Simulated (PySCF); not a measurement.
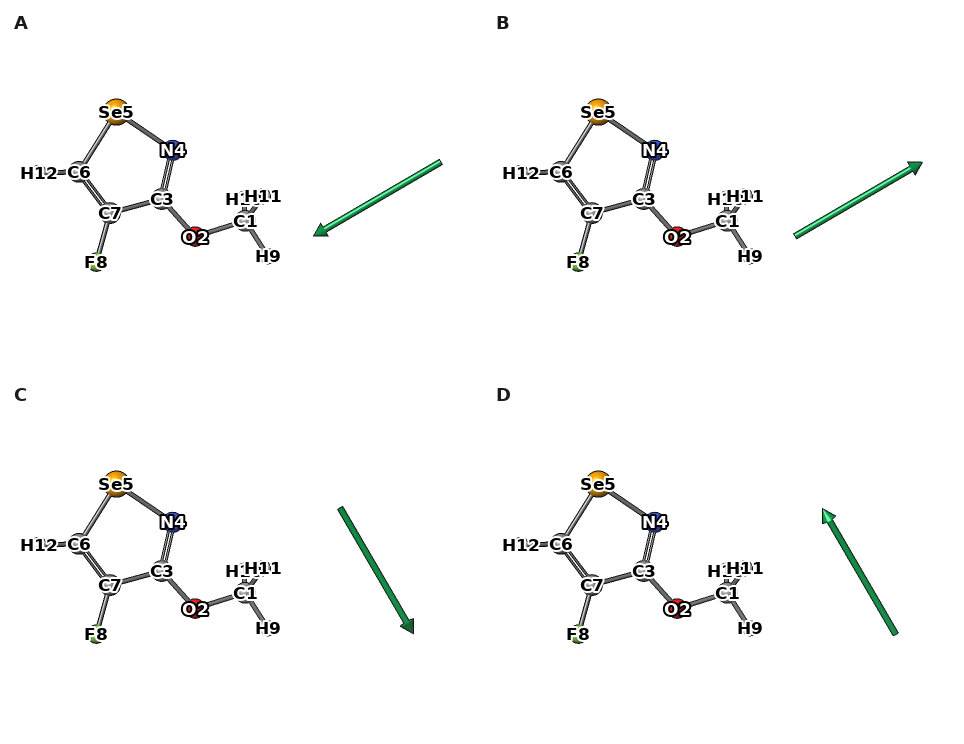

The same molecule four times, each with an arrow. Computed geometry: PBE0-D3(BJ)/def2-SVP optimisation. No frequency run is at hand to confirm it as a minimum. Level of theory: PBE0/pcSseg-1 in water (IEF-PCM) (PySCF 2.14.0).

> Which arrow points along the dipole moment, from the negative to the positive end?

D. The dipole moment is 1.01 D; it points from the side of H9 to the side of Se5 (the outermost atoms at the two ends).

Run time: the PBE0/pcSseg-1 NMR shielding run behind this (12 atoms in its input) took 30 s of wall time on one thread of Intel Xeon Platinum 8488C, with a peak memory of 0.98 GiB. The host was shared with other jobs, which can slow a run.
